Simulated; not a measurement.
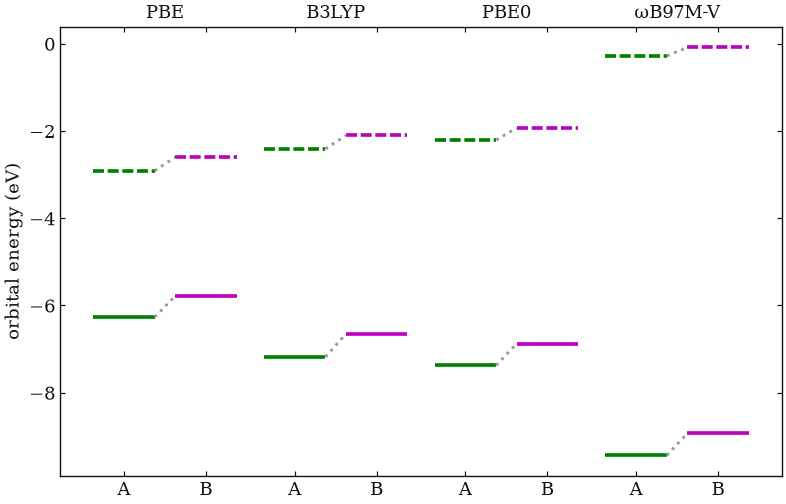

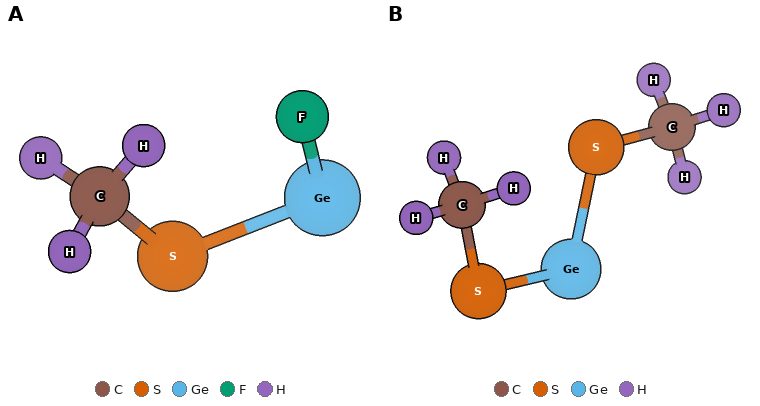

One change: A, CH₃FGeS (SMILES C[S][Ge][F]), becomes B, C₂H₆GeS₂ (SMILES C[S][Ge][S]C). F on Ge is replaced by CH₃S (bound through S). HOMO (solid) and LUMO (dashed) computed in def2-TZVPP at PBE0-D4/def2-TZVP geometries, both minima by their frequencies, gas phase.

What does the change do to HOMO and LUMO?

PBE: the HOMO rises by 0.48 eV, the LUMO rises by 0.31 eV, and the separation goes from 3.35 to 3.19 eV. B3LYP: the HOMO rises by 0.53 eV, the LUMO rises by 0.31 eV, and the separation goes from 4.77 to 4.55 eV. PBE0: the HOMO rises by 0.50 eV, the LUMO rises by 0.27 eV, and the separation goes from 5.17 to 4.94 eV. ωB97M-V: the HOMO rises by 0.51 eV, the LUMO rises by 0.20 eV, and the separation goes from 9.16 to 8.85 eV.

Do the functionals agree on the effect?

They agree on the direction for both levels; the HOMO shift lies between 0.48 and 0.53 eV and the LUMO shift between 0.20 and 0.31 eV, while the separations themselves differ by up to 5.8 eV between functionals.

Known limits of this run: one conformer of each flexible molecule.
